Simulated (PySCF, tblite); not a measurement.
# C₄H₆O: protonation, NMR shifts, electronic excitations, part 2 of 4

tblite 0.8.0 and PySCF 2.14.0. Atoms count from 0. Earlier steps stand in the parts before.

### 9 Single point (C4H7O+, CCCC#[O+]): M06-2X/def2-TZVP

Geometry: PBE0-D3(BJ)/def2-SVP.

The job: settings as JSON, then the geometry in Å.

```
{"job": {"kind": "sp", "xc": "M06-2X", "basis": "def2-TZVP", "grid": 3}, "charge": 1, "multiplicity": 1}
C     -1.468864     0.362042     0.248281
C     -0.244860    -0.227470    -0.429615
C      1.038794     0.214842     0.336221
C      2.223718    -0.317153    -0.239512
O      3.129536    -0.760759    -0.722804
H     -1.449424     1.461805     0.245110
H     -1.568043     0.014349     1.287137
H     -2.367067     0.041910    -0.298363
H     -0.288424    -1.326871    -0.438429
H     -0.166947     0.113910    -1.472749
H      1.036956    -0.122673     1.392484
H      1.168164     1.316068     0.341743
```

Output:

```text
coarse grid: 43208 points
cycle   1  E = -231.4097180190  dE =  1.126e+00  |g| = 7.346e-01  |ddm| = 2.536e+00
cycle   2  E = -231.2071476634  dE =  2.026e-01  |g| = 1.368e+00  |ddm| = 1.030e+00
cycle   3  E = -231.5391175584  dE = -3.320e-01  |g| = 1.103e-01  |ddm| = 5.888e-01
cycle   4  E = -231.5414222561  dE = -2.305e-03  |g| = 4.545e-02  |ddm| = 9.682e-02
cycle   5  E = -231.5418305084  dE = -4.083e-04  |g| = 1.038e-02  |ddm| = 4.625e-02
cycle   6  E = -231.5418553323  dE = -2.482e-05  |g| = 3.042e-03  |ddm| = 9.136e-03
cycle   7  E = -231.5418575913  dE = -2.259e-06  |g| = 7.381e-04  |ddm| = 2.923e-03
final grid: 139216 points
cycle   8  E = -231.5426588306  dE = -5.838e-06  |g| = 1.713e-03  |ddm| = 1.664e-02
cycle   9  E = -231.5426584085  dE =  4.221e-07  |g| = 2.441e-03  |ddm| = 2.166e-03
cycle  10  E = -231.5426594165  dE = -1.008e-06  |g| = 3.250e-04  |ddm| = 1.110e-03
cycle  11  E = -231.5426594351  dE = -1.863e-08  |g| = 1.393e-04  |ddm| = 2.561e-04
cycle  12  E = -231.5426594396  dE = -4.534e-09  |g| = 1.864e-05  |ddm| = 9.494e-05
converged SCF energy = -231.5426594396
```

It took 36 s on 1 thread of AMD EPYC, shared host; peak memory 0.62 GiB.

### 10 Single point (C₄H₆O): M06-2X/def2-TZVP in N,N-dimethylformamide

Geometry: PBE0-D3(BJ)/def2-SVP.

The job: settings as JSON, then the geometry in Å.

```
{"job": {"kind": "sp", "xc": "M06-2X", "basis": "def2-TZVP", "grid": 3, "solvent": "N,N-dimethylformamide"}, "charge": 0, "multiplicity": 1}
C     -1.357019     0.493032     0.172431
C     -0.304737    -0.507263    -0.291180
C      1.041140    -0.298164     0.359751
C      2.124427     0.072941    -0.290242
O      3.083183     0.389533    -0.869535
H     -1.064444     1.522391    -0.083853
H     -1.492787     0.449969     1.264329
H     -2.332423     0.286252    -0.294968
H     -0.647245    -1.533598    -0.074401
H     -0.195095    -0.455494    -1.385859
H      1.156353    -0.417616     1.441320
```

Output:

```text
final grid: 129408 points
cycle   1  E = -231.2158295272  dE = -3.770e-04  |g| = 2.718e-02  |ddm| = 1.125e-01
cycle   2  E = -231.2156906627  dE =  1.389e-04  |g| = 3.999e-02  |ddm| = 4.803e-02
cycle   3  E = -231.2159733521  dE = -2.827e-04  |g| = 2.229e-03  |ddm| = 2.232e-02
cycle   4  E = -231.2159750752  dE = -1.723e-06  |g| = 8.073e-04  |ddm| = 6.045e-03
cycle   5  E = -231.2159752604  dE = -1.852e-07  |g| = 2.296e-04  |ddm| = 1.898e-03
cycle   6  E = -231.2159752714  dE = -1.098e-08  |g| = 8.695e-05  |ddm| = 3.345e-04
cycle   7  E = -231.2159752733  dE = -1.914e-09  |g| = 1.675e-05  |ddm| = 1.199e-04
converged SCF energy = -231.2159752733
```

It took 30 s on 1 thread of AMD EPYC, shared host; peak memory 0.65 GiB.

### 11 Single point (C₄H₇O+, CCCC#[O+]): M06-2X/def2-TZVP in N,N-dimethylformamide

Geometry: PBE0-D3(BJ)/def2-SVP.

The job: settings as JSON, then the geometry in Å.

```
{"job": {"kind": "sp", "xc": "M06-2X", "basis": "def2-TZVP", "grid": 3, "solvent": "N,N-dimethylformamide"}, "charge": 1, "multiplicity": 1}
C     -1.468864     0.362042     0.248281
C     -0.244860    -0.227470    -0.429615
C      1.038794     0.214842     0.336221
C      2.223718    -0.317153    -0.239512
O      3.129536    -0.760759    -0.722804
H     -1.449424     1.461805     0.245110
H     -1.568043     0.014349     1.287137
H     -2.367067     0.041910    -0.298363
H     -0.288424    -1.326871    -0.438429
H     -0.166947     0.113910    -1.472749
H      1.036956    -0.122673     1.392484
H      1.168164     1.316068     0.341743
```

Output:

```text
final grid: 139216 points
cycle   1  E = -231.6400797322  dE = -1.404e-03  |g| = 5.072e-02  |ddm| = 2.564e-01
cycle   2  E = -231.6394406220  dE =  6.391e-04  |g| = 8.167e-02  |ddm| = 7.054e-02
cycle   3  E = -231.6406004307  dE = -1.160e-03  |g| = 3.773e-03  |ddm| = 3.451e-02
cycle   4  E = -231.6406041056  dE = -3.675e-06  |g| = 1.400e-03  |ddm| = 6.511e-03
cycle   5  E = -231.6406047975  dE = -6.919e-07  |g| = 4.777e-04  |ddm| = 2.670e-03
cycle   6  E = -231.6406048564  dE = -5.894e-08  |g| = 8.924e-05  |ddm| = 5.273e-04
cycle   7  E = -231.6406048595  dE = -3.020e-09  |g| = 2.513e-05  |ddm| = 1.029e-04
converged SCF energy = -231.6406048595
```

Wall time 40 s (1 thread of AMD EPYC, shared host); peak memory 0.69 GiB.

### 12 Single point (C₄H₆O): M06-2X/def2-TZVP in toluene

Geometry: PBE0-D3(BJ)/def2-SVP.

The job: settings as JSON, then the geometry in Å.

```
{"job": {"kind": "sp", "xc": "M06-2X", "basis": "def2-TZVP", "grid": 3, "solvent": "toluene"}, "charge": 0, "multiplicity": 1}
C     -1.357019     0.493032     0.172431
C     -0.304737    -0.507263    -0.291180
C      1.041140    -0.298164     0.359751
C      2.124427     0.072941    -0.290242
O      3.083183     0.389533    -0.869535
H     -1.064444     1.522391    -0.083853
H     -1.492787     0.449969     1.264329
H     -2.332423     0.286252    -0.294968
H     -0.647245    -1.533598    -0.074401
H     -0.195095    -0.455494    -1.385859
H      1.156353    -0.417616     1.441320
```

Output:

```text
final grid: 129408 points
cycle   1  E = -231.2137126458  dE = -8.782e-05  |g| = 1.550e-02  |ddm| = 5.613e-02
cycle   2  E = -231.2136508068  dE =  6.184e-05  |g| = 2.449e-02  |ddm| = 2.842e-02
cycle   3  E = -231.2137587336  dE = -1.079e-04  |g| = 8.995e-04  |ddm| = 1.393e-02
cycle   4  E = -231.2137589595  dE = -2.260e-07  |g| = 4.368e-04  |ddm| = 2.114e-03
cycle   5  E = -231.2137590101  dE = -5.056e-08  |g| = 1.549e-04  |ddm| = 9.465e-04
cycle   6  E = -231.2137590148  dE = -4.657e-09  |g| = 5.557e-05  |ddm| = 2.189e-04
converged SCF energy = -231.2137590148
```

It took 31 s on 1 thread of AMD EPYC, shared host; peak memory 0.65 GiB.

### 13 Single point (C₄H₇O+, CCCC#[O+]): M06-2X/def2-TZVP in toluene

Geometry: PBE0-D3(BJ)/def2-SVP.

The job: settings as JSON, then the geometry in Å.

```
{"job": {"kind": "sp", "xc": "M06-2X", "basis": "def2-TZVP", "grid": 3, "solvent": "toluene"}, "charge": 1, "multiplicity": 1}
C     -1.468864     0.362042     0.248281
C     -0.244860    -0.227470    -0.429615
C      1.038794     0.214842     0.336221
C      2.223718    -0.317153    -0.239512
O      3.129536    -0.760759    -0.722804
H     -1.449424     1.461805     0.245110
H     -1.568043     0.014349     1.287137
H     -2.367067     0.041910    -0.298363
H     -0.288424    -1.326871    -0.438429
H     -0.166947     0.113910    -1.472749
H      1.036956    -0.122673     1.392484
H      1.168164     1.316068     0.341743
```

Output:

```text
final grid: 139216 points
cycle   1  E = -231.5996092912  dE = -3.347e-04  |g| = 2.698e-02  |ddm| = 1.368e-01
cycle   2  E = -231.5993939234  dE =  2.154e-04  |g| = 4.534e-02  |ddm| = 3.382e-02
cycle   3  E = -231.5997536360  dE = -3.597e-04  |g| = 1.974e-03  |ddm| = 1.903e-02
cycle   4  E = -231.5997544948  dE = -8.588e-07  |g| = 5.722e-04  |ddm| = 2.507e-03
cycle   5  E = -231.5997545966  dE = -1.018e-07  |g| = 2.334e-04  |ddm| = 8.165e-04
cycle   6  E = -231.5997546106  dE = -1.403e-08  |g| = 4.381e-05  |ddm| = 2.375e-04
cycle   7  E = -231.5997546113  dE = -7.232e-10  |g| = 1.333e-05  |ddm| = 5.024e-05
converged SCF energy = -231.5997546113
```

Wall time 41 s (1 thread of AMD EPYC, shared host); peak memory 0.69 GiB.

### 14 Relaxing the molecule with GFN2-xTB

This step treats C₄H₇O+, `CCC=C=[OH+]`.

The job: settings as JSON, then the geometry in Å.

```
{"job": {"kind": "relax", "xc": "GFN2-xTB", "basis": "xTB"}, "charge": 1, "multiplicity": 1}
C     -1.340800     0.486900     0.167100
C     -0.315500    -0.498600    -0.314200
C      1.058600    -0.305800     0.362900
C      2.121900     0.087600    -0.310800
O      3.080000     0.385700    -0.858200
H     -1.075400     1.520700    -0.092600
H     -1.492400     0.455800     1.253300
H     -2.321000     0.295300    -0.289900
H     -0.638200    -1.540400    -0.075600
H     -0.204500    -0.458200    -1.380600
H      1.149400    -0.421600     1.434400
H      3.964600     0.545800    -1.271800
```

Output:

```text
step      E/eV     max force
  0    -425.62281    9.206
  1    -424.32481   20.670
  2    -425.89769    3.011
  3    -425.94231    2.782
  4    -425.99403    1.061
  5    -426.05845    1.710
  6    -426.20025    4.758
  7    -426.30052    3.438
  8    -426.40726    2.162
  9    -426.46148    1.660
 10    -426.50685    0.962
 11    -426.51703    0.598
 12    -426.54076    0.593
 13    -426.55652    0.570
 14    -426.57169    0.438
 15    -426.58195    0.341
 16    -426.58906    0.319
 17    -426.59322    0.195
 18    -426.59495    0.099
 19    -426.59567    0.066
 20    -426.59618    0.079
 21    -426.59654    0.057
 22    -426.59677    0.038
 23    -426.59690    0.029
 24    -426.59699    0.036
 25    -426.59708    0.034
 26    -426.59718    0.036
 27    -426.59731    0.048
 28    -426.59747    0.053
 29    -426.59765    0.040
 30    -426.59783    0.037
 31    -426.59801    0.051
 32    -426.59822    0.070
 33    -426.59843    0.072
 34    -426.59857    0.038
 35    -426.59866    0.027
 36    -426.59872    0.024
 37    -426.59880    0.033
 38    -426.59888    0.030
 39    -426.59894    0.020
 40    -426.59899    0.017
 41    -426.59905    0.031
 42    -426.59913    0.039
 43    -426.59922    0.035
 44    -426.59930    0.032
 45    -426.59940    0.034
 46    -426.59950    0.036
 47    -426.59960    0.040
 48    -426.59969    0.027
 49    -426.59975    0.020
 50    -426.59980    0.021
 51    -426.59986    0.031
 52    -426.59992    0.028
 53    -426.59996    0.020
 54    -426.59999    0.022
 55    -426.60004    0.025
 56    -426.60009    0.033
 57    -426.60014    0.026
 58    -426.60018    0.022
 59    -426.60023    0.024
 60    -426.60030    0.035
 61    -426.60041    0.053
 62    -426.60055    0.054
 63    -426.60071    0.038
 64    -426.60085    0.040
 65    -426.60099    0.037
 66    -426.60111    0.044
 67    -426.60120    0.031
 68    -426.60124    0.014
 69    -426.60126    0.012
 70    -426.60128    0.018
 71    -426.60129    0.016
 72    -426.60130    0.008
```

Hardware: 1 thread of AMD EPYC, shared host.

Along the way: (not every step is listed) (the energy doesn't fall at every step)

| step | energy from step 0 (eV) | largest force (eV/Å) |
| --- | --- | --- |
| 0 | 0.0000 | 9.2063 |
| 1 | 1.2980 | 20.6698 |
| 2 | -0.2749 | 3.0108 |
| 3 | -0.3195 | 2.7818 |
| 4 | -0.3712 | 1.0614 |
| 5 | -0.4356 | 1.7104 |
| 6 | -0.5774 | 4.7576 |
| 7 | -0.6777 | 3.4382 |
| 8 | -0.7844 | 2.1616 |
| 13 | -0.9337 | 0.5700 |
| 18 | -0.9721 | 0.0991 |
| 23 | -0.9741 | 0.0290 |
| 28 | -0.9747 | 0.0535 |
| 33 | -0.9756 | 0.0723 |
| 38 | -0.9761 | 0.0301 |
| 43 | -0.9764 | 0.0350 |
| 48 | -0.9769 | 0.0269 |
| 53 | -0.9771 | 0.0197 |
| 58 | -0.9774 | 0.0223 |
| 63 | -0.9779 | 0.0384 |
| 67 | -0.9784 | 0.0306 |
| 68 | -0.9784 | 0.0137 |
| 69 | -0.9785 | 0.0121 |
| 70 | -0.9785 | 0.0177 |
| 71 | -0.9785 | 0.0161 |
| 72 | -0.9785 | 0.0082 |

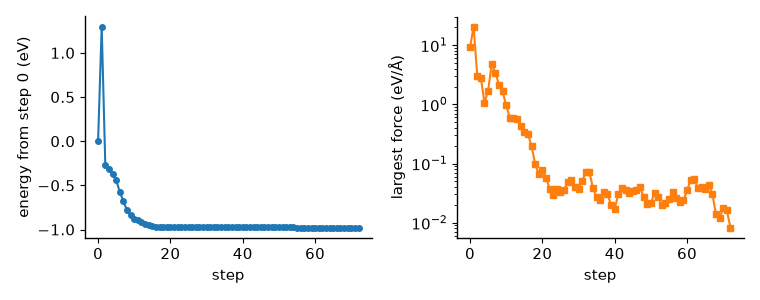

Energy and largest force along the relaxation.

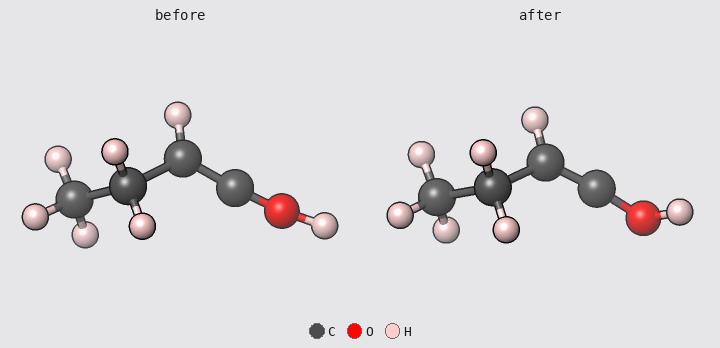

The geometry before (left) and after (right).

Distances of close pairs at the start and the end, largest changes first:

| bond | before (Å) | after (Å) | change (Å) |
| --- | --- | --- | --- |
| C3–O4 | 1.143 | 1.222 | +0.079 |
| C2–C3 | 1.319 | 1.267 | -0.052 |
| C1–H8 | 1.116 | 1.091 | -0.025 |
| C1–C2 | 1.544 | 1.525 | -0.019 |
| C0–C1 | 1.501 | 1.520 | +0.019 |
| C1–H9 | 1.073 | 1.089 | +0.016 |
| C0–H5 | 1.098 | 1.087 | -0.012 |
| C0–H6 | 1.097 | 1.086 | -0.011 |

The end geometry stands in the next job.

### 15 Harmonic vibrations with GFN2-xTB

The job: settings as JSON, then the geometry in Å.

```
{"job": {"kind": "ir", "xc": "GFN2-xTB", "basis": "xTB"}, "charge": 1, "multiplicity": 1}
C     -1.332702     0.452697     0.196877
C     -0.263786    -0.479302    -0.349863
C      1.070623    -0.184392     0.326109
C      2.125643     0.196314    -0.263292
O      3.080098     0.647788    -0.879331
H     -1.085150     1.493937     0.008830
H     -1.477516     0.310632     1.264233
H     -2.271044     0.235340    -0.308484
H     -0.509148    -1.516457    -0.114591
H     -0.169887    -0.370231    -1.429098
H      1.042119    -0.283492     1.406287
H      3.777512     0.050248    -1.233659
```

Output:

```text
mode    cm-1     km/mol
  1      65.8      1.46
  2     133.3      8.72
  3     238.9      6.11
  4     322.5     13.65
  5     363.4     25.00
  6     539.0     14.28
  7     603.2    120.01
  8     798.6     69.85
  9     811.2     40.73
 10     872.2      4.93
 11     976.8    129.00
 12    1019.6     31.87
 13    1063.5    224.13
 14    1073.4     86.85
 15    1112.6     23.76
 16    1196.5      4.46
 17    1264.6     66.54
 18    1279.1     21.00
 19    1404.5     26.05
 20    1435.5      7.48
 21    1459.3     17.36
 22    1474.1     11.31
 23    2112.9    751.90
 24    2985.1      2.18
 25    2992.6     96.04
 26    3022.7      0.14
 27    3048.2      4.43
 28    3060.9      5.58
 29    3062.8      8.28
 30    3160.8    223.04
ZPE 256.919  H(298)-E 276.045  G(298)-E 180.009 kJ/mol  S 322.11 J/(mol K)
```

Hardware: 1 thread of AMD EPYC, shared host.

The strongest bands and the atoms that carry them (share of the mass-weighted mode):

| cm⁻¹ | km/mol | atoms |
| --- | --- | --- |
| 603 | 120.0 | H11 47 %, C2 23 %, H10 13 % |
| 799 | 69.8 | H10 48 %, H11 26 %, C2 10 % |
| 977 | 129.0 | H10 63 % |
| 1064 | 224.1 | H11 52 %, C1 14 %, C0 11 % |
| 1073 | 86.8 | H11 29 %, C1 22 %, C0 14 % |
| 2113 | 751.9 | C3 69 %, C2 20 % |
| 2993 | 96.0 | H10 88 % |
| 3161 | 223.0 | H11 94 % |

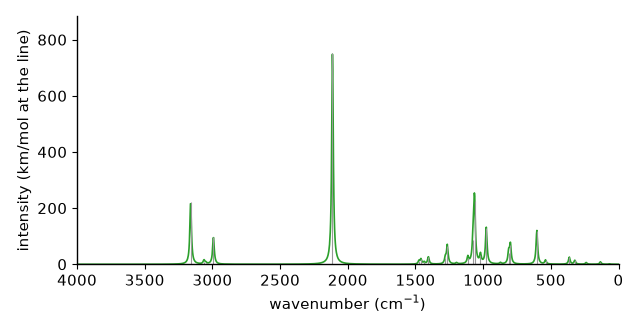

The infrared spectrum from these modes, unscaled. Lines are broadened to a width of 14 cm⁻¹ (Lorentzian).

### 16 Geometry optimisation at PBE0-D3(BJ)/def2-SVP

This step treats C₄H₇O+, `CCC=C=[OH+]`.

Settings changed since step 15:

```diff
@@ -1,2 +1,2 @@
-{"job": {"kind": "ir", "xc": "GFN2-xTB", "basis": "xTB"}, "charge": 1, "multiplicity": 1}
+{"job": {"xc": "PBE0", "basis": "def2-SVP", "d3": "d3bj", "grid": 1, "kind": "geom"}, "charge": 1, "multiplicity": 1}
 C     -1.332702     0.452697     0.196877
```

Output:

```text
step   0  E = -231.06746867  max force = 0.021779
step   1  E = -231.06995974  max force = 0.002046
step   2  E = -231.07001324  max force = 0.000622
step   3  E = -231.07001865  max force = 0.000191
optimisation converged
```

Run time: 34 s. Hardware: 1 thread of AMD EPYC, shared host; peak memory 0.44 GiB.

Along the way:

| step | energy from step 0 (eV) | largest force component (eV/Å) |
| --- | --- | --- |
| 0 | 0.0000 | 1.1199 |
| 1 | -0.0678 | 0.1052 |
| 2 | -0.0692 | 0.0320 |
| 3 | -0.0694 | 0.0098 |

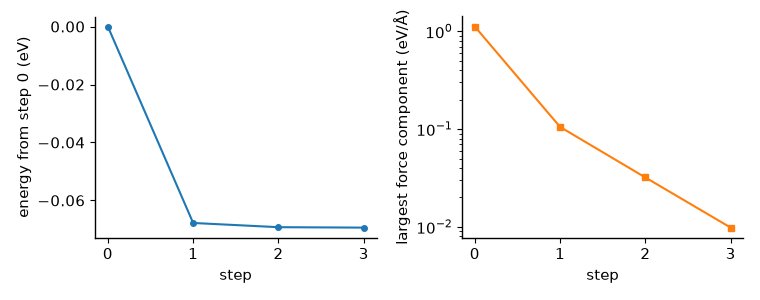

Energy and largest force along the relaxation.

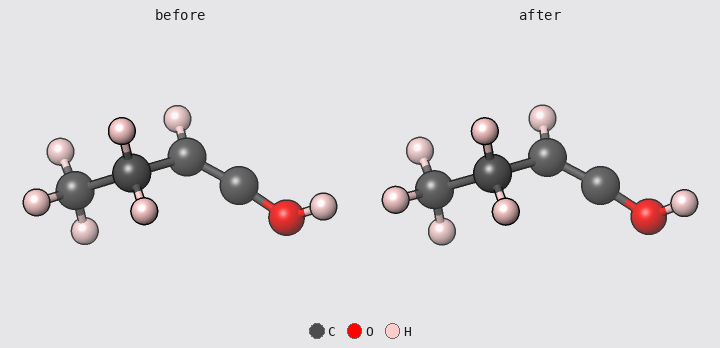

Before and after, at one scale.

Close pairs (by a distance rule), those that changed most:

| bond | before (Å) | after (Å) | change (Å) |
| --- | --- | --- | --- |
| C2–H10 | 1.085 | 1.104 | +0.019 |
| C2–C3 | 1.267 | 1.283 | +0.016 |
| C0–H6 | 1.086 | 1.100 | +0.013 |
| C0–H5 | 1.087 | 1.099 | +0.012 |
| C0–H7 | 1.088 | 1.100 | +0.012 |
| C1–H8 | 1.091 | 1.102 | +0.011 |
| C1–H9 | 1.089 | 1.099 | +0.010 |
| C3–O4 | 1.222 | 1.229 | +0.006 |

The end geometry stands in the next job.

| at the end point | value |
| --- | --- |
| point group (found at 0.08 Å tolerance) | C1 |
| rotational constants (GHz, main isotopes) | 18.654, 2.213, 2.189 |

### 17 Single point (C₄H₇O+, CCC=C=[OH+]): M06-2X/def2-TZVP

Geometry: PBE0-D3(BJ)/def2-SVP.

The job: settings as JSON, then the geometry in Å.

```
{"job": {"kind": "sp", "xc": "M06-2X", "basis": "def2-TZVP", "grid": 3}, "charge": 1, "multiplicity": 1}
C     -1.370351     0.428616     0.180935
C     -0.266397    -0.466009    -0.363295
C      1.060182    -0.161840     0.317506
C      2.139188     0.208751    -0.268756
O      3.121421     0.692551    -0.826502
H     -1.169995     1.490872    -0.017998
H     -1.509085     0.294292     1.263595
H     -2.315443     0.165329    -0.315698
H     -0.471148    -1.528632    -0.153565
H     -0.159276    -0.361019    -1.452037
H      1.136502    -0.262523     1.414189
H      3.792202     0.047066    -1.150565
```

Output:

```text
coarse grid: 43208 points
cycle   1  E = -231.4062306257  dE =  1.176e+00  |g| = 5.380e-01  |ddm| = 2.569e+00
cycle   2  E = -231.3953301849  dE =  1.090e-02  |g| = 6.469e-01  |ddm| = 1.040e+00
cycle   3  E = -231.4829137346  dE = -8.758e-02  |g| = 7.056e-02  |ddm| = 3.866e-01
cycle   4  E = -231.4839095994  dE = -9.959e-04  |g| = 3.752e-02  |ddm| = 8.725e-02
cycle   5  E = -231.4842328010  dE = -3.232e-04  |g| = 1.433e-02  |ddm| = 3.901e-02
cycle   6  E = -231.4842755756  dE = -4.277e-05  |g| = 3.999e-03  |ddm| = 1.018e-02
cycle   7  E = -231.4842806156  dE = -5.040e-06  |g| = 1.264e-03  |ddm| = 4.148e-03
final grid: 139216 points
cycle   8  E = -231.4850620612  dE = -6.378e-06  |g| = 2.048e-03  |ddm| = 1.769e-02
cycle   9  E = -231.4850617661  dE =  2.951e-07  |g| = 2.608e-03  |ddm| = 2.471e-03
cycle  10  E = -231.4850629609  dE = -1.195e-06  |g| = 1.191e-04  |ddm| = 1.213e-03
cycle  11  E = -231.4850629672  dE = -6.331e-09  |g| = 9.556e-05  |ddm| = 2.368e-04
converged SCF energy = -231.4850629672
```

It took 35 s on 1 thread of AMD EPYC, shared host; peak memory 0.62 GiB.

### 18 Single point (C4H7O+, CCC=C=[OH+]): M06-2X/def2-TZVP in N,N-dimethylformamide

Geometry: PBE0-D3(BJ)/def2-SVP.

Settings changed since step 17:

```diff
@@ -1,2 +1,2 @@
-{"job": {"kind": "sp", "xc": "M06-2X", "basis": "def2-TZVP", "grid": 3}, "charge": 1, "multiplicity": 1}
+{"job": {"kind": "sp", "xc": "M06-2X", "basis": "def2-TZVP", "grid": 3, "solvent": "N,N-dimethylformamide"}, "charge": 1, "multiplicity": 1}
 C     -1.370351     0.428616     0.180935
```

Output:

```text
final grid: 139216 points
cycle   1  E = -231.5841991943  dE = -1.863e-03  |g| = 2.387e-02  |ddm| = 4.126e-01
cycle   2  E = -231.5842719276  dE = -7.273e-05  |g| = 2.178e-02  |ddm| = 5.825e-02
cycle   3  E = -231.5843807961  dE = -1.089e-04  |g| = 4.978e-03  |ddm| = 1.527e-02
cycle   4  E = -231.5843874891  dE = -6.693e-06  |g| = 1.156e-03  |ddm| = 7.387e-03
cycle   5  E = -231.5843879950  dE = -5.060e-07  |g| = 5.450e-04  |ddm| = 2.194e-03
cycle   6  E = -231.5843880624  dE = -6.737e-08  |g| = 1.378e-04  |ddm| = 5.258e-04
cycle   7  E = -231.5843880667  dE = -4.259e-09  |g| = 6.006e-05  |ddm| = 1.578e-04
converged SCF energy = -231.5843880667
```

Wall time 40 s (1 thread of AMD EPYC, shared host); peak memory 0.7 GiB.

### 19 Single point (C4H7O+, CCC=C=[OH+]): M06-2X/def2-TZVP in toluene

Geometry: PBE0-D3(BJ)/def2-SVP.

Settings changed since step 18:

```diff
@@ -1,2 +1,2 @@
-{"job": {"kind": "sp", "xc": "M06-2X", "basis": "def2-TZVP", "grid": 3, "solvent": "N,N-dimethylformamide"}, "charge": 1, "multiplicity": 1}
+{"job": {"kind": "sp", "xc": "M06-2X", "basis": "def2-TZVP", "grid": 3, "solvent": "toluene"}, "charge": 1, "multiplicity": 1}
 C     -1.370351     0.428616     0.180935
```

Output:

```text
final grid: 139216 points
cycle   1  E = -231.5428478187  dE = -4.897e-04  |g| = 1.310e-02  |ddm| = 2.304e-01
cycle   2  E = -231.5428553923  dE = -7.574e-06  |g| = 1.304e-02  |ddm| = 2.499e-02
cycle   3  E = -231.5428949100  dE = -3.952e-05  |g| = 2.495e-03  |ddm| = 8.996e-03
cycle   4  E = -231.5428963830  dE = -1.473e-06  |g| = 6.009e-04  |ddm| = 2.985e-03
cycle   5  E = -231.5428964895  dE = -1.065e-07  |g| = 3.777e-04  |ddm| = 8.660e-04
cycle   6  E = -231.5428965187  dE = -2.921e-08  |g| = 8.355e-05  |ddm| = 3.138e-04
cycle   7  E = -231.5428965203  dE = -1.561e-09  |g| = 2.425e-05  |ddm| = 7.980e-05
converged SCF energy = -231.5428965203
```

It took 38 s on 1 thread of AMD EPYC, shared host; peak memory 0.7 GiB.

(Continued in part 3 of 4.)
